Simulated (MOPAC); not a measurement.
**SiClOF2 (SMILES [O][Si](F)(F)Cl): PM7**

Aim: a geometry optimisation of SiClOF2. 

The calculation is run with MOPAC 23.2.5.

10 further runs of the same task are left out: 10 set aside as unsound or not needed.

## 1. The structure to begin with

The species is SiClOF2 (5 atoms), meant as a doublet with charge 0. SMILES: `[O][Si](F)(F)Cl`. All atoms were displaced at random from a relaxed shape. The run starts from this shape.

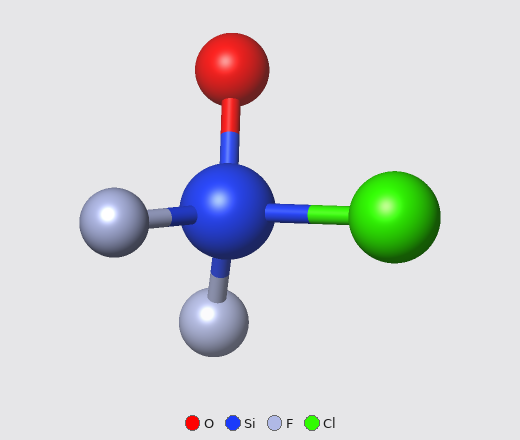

The structure, seen from a chosen angle (oxygen red, silicon blue, fluorine light blue, chlorine green).

## 2. A structure relaxation at PM7

job.mop

```
PM7 DOUBLET UHF PRECISE DISP GNORM=0.05 CYCLES=300 BONDS AUX(PRECISION=6) T=10M THREADS=1
job ClF2OSi
[O][Si](F)(F)Cl
O     -0.166234     0.054935     1.627312
Si     0.074236    -0.104434    -0.005315
F     -0.377206    -1.488245    -0.551621
F      1.575595     0.061994    -0.386691
Cl    -1.039914     1.382921    -0.743706
```

Launch:

```bash
$ mopac job.mop
```

job.out:

```text
MOPAC v23.2.5
PM7 CALCULATION RESULTS
[...]
 *  GNORM      - EXIT WHEN GRADIENT NORM DROPS BELOW 0.050
[...]
           Empirical Formula: O Si F2 Cl  =     5 atoms
      MOLECULAR POINT GROUP   :   C1
[...]
 CYCLE:     1 TIME:   0.023 TIME LEFT: 10.00M  GRAD.:    59.572 HEAT: -235.4670
[...]
 CYCLE:    15 TIME:   0.008 TIME LEFT: 10.00M  GRAD.:     0.046 HEAT: -237.2338
[...]
     SCF FIELD WAS ACHIEVED
[...]
                              SUM =       -237.23377 KCAL/MOL = FINAL HEAT OF FORMATION
          TOTAL ENERGY            =      -1599.01413 EV
          ELECTRONIC ENERGY       =      -3684.74763 EV
          CORE-CORE REPULSION     =       2085.73350 EV
          COSMO AREA              =        107.84 SQUARE ANGSTROMS
          COSMO VOLUME            =         95.67 CUBIC ANGSTROMS
          GRADIENT NORM           =          0.04596          =       0.02055 PER ATOM
          IONIZATION POTENTIAL    =         12.401995 EV
          ALPHA SOMO LUMO (EV)    =        -12.438 -1.411
          BETA  SOMO LUMO (EV)    =        -12.402 -4.021
          NO. OF ALPHA ELECTRONS  =         16
          NO. OF BETA  ELECTRONS  =         15
          MOLECULAR WEIGHT        =        117.5347         POINT GROUP:  Cs
[...]
                             CARTESIAN COORDINATES
   1    O       -0.170902392     0.054239747     1.570576525
   2   Si        0.070755913    -0.094405252     0.015425515
   3    F       -0.368482289    -1.480781650    -0.542146030
   4    F        1.567783955     0.054114995    -0.387763343
   5   Cl       -1.034348531     1.374766239    -0.730203516
           Empirical Formula: O Si F2 Cl  =     5 atoms
      MOLECULAR POINT GROUP   :   Cs
[...]
              NET ATOMIC CHARGES AND DIPOLE CONTRIBUTIONS
  ATOM NO.   TYPE          CHARGE      No. of ELECS.   s-Pop       p-Pop       d-Pop
    1          O          -0.085845        6.0858     1.86236     4.22349
    2         Si           0.582786        3.4172     0.68630     2.32336     0.40756
    3          F          -0.261272        7.2613     1.91786     5.34341
    4          F          -0.261244        7.2612     1.91786     5.34339
    5         Cl           0.025575        6.9744     1.97701     4.99234     0.00508
 DIPOLE           X         Y         Z       TOTAL
 POINT-CHG.    -1.363     1.673     0.473     2.209
 HYBRID         0.697    -0.854    -0.248     1.130
 SUM           -0.667     0.818     0.225     1.079
[...]
                    (S**2)  =    0.760302
[...]
 * JOB ENDED NORMALLY *
[...]
```

Wall time 0.2 s (1 thread of Arm Neoverse N1, shared host).

The path in brief:

```
step  energy from the first frame kept (eV)  largest force (eV/Å)
   0                                 0.0000                1.8363
   1                                -0.0666                0.5668
   2                                -0.0744                0.3590
   3                                -0.0748                0.3190
   4                                -0.0763                0.0473
   5                                -0.0764                0.0167
   6                                -0.0765                0.0160
   7                                -0.0765                0.0310
   8                                -0.0766                0.0114
   9                                -0.0766                0.0058
  10                                -0.0766                0.0045
  11                                -0.0766                0.0033
  12                                -0.0766                0.0013
  13                                -0.0766                0.0016
  14                                -0.0766                0.0013
```

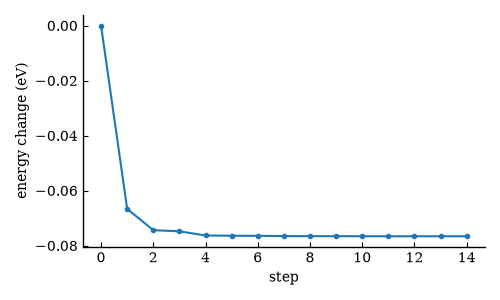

Energy along the run.

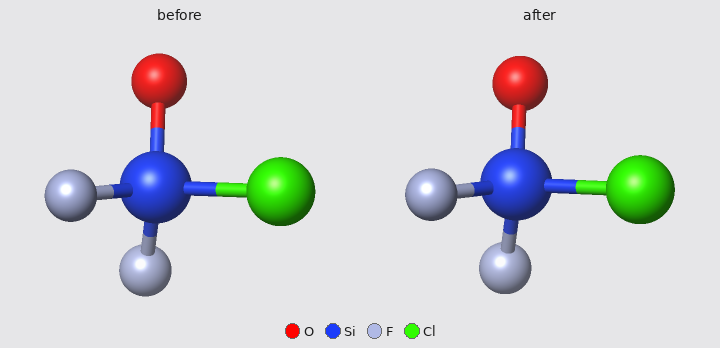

Before and after, at one scale.

After the run. Bond lengths: O1–Si2 1.581 Å, Si2–F3 1.558 Å, Si2–F4 1.557 Å, Si2–Cl5 1.984 Å. Angles: O1–Si2–F3 113.1°, O1–Si2–F4 113.1°, O1–Si2–Cl5 102.4°, F3–Si2–F4 105.3°, F3–Si2–Cl5 111.6°, F4–Si2–Cl5 111.6°.

## 3. Outcome

At PM7:

| quantity | value |
| --- | --- |
| total energy at the end | -58.76269 Eh |
| dipole moment | 1.08 D |
| HOMO energy (over α and β) | -12.40 eV |
| LUMO energy (over α and β) | -4.02 eV |
| dispersion energy | -0.43 kJ/mol |
| heat of formation | -237.2 kcal/mol |
| ⟨S²⟩ | 0.760 |

**Reading.** At the final geometry: Bond lengths: O1–Si2 1.581 Å, Si2–F3 1.558 Å, Si2–F4 1.557 Å, Si2–Cl5 1.984 Å. Angles: O1–Si2–F3 113.1°, O1–Si2–F4 113.1°, O1–Si2–Cl5 102.4°, F3–Si2–F4 105.3°, F3–Si2–Cl5 111.6°, F4–Si2–Cl5 111.6°. The optimisation took 14 steps and changed the energy by -0.077 eV.
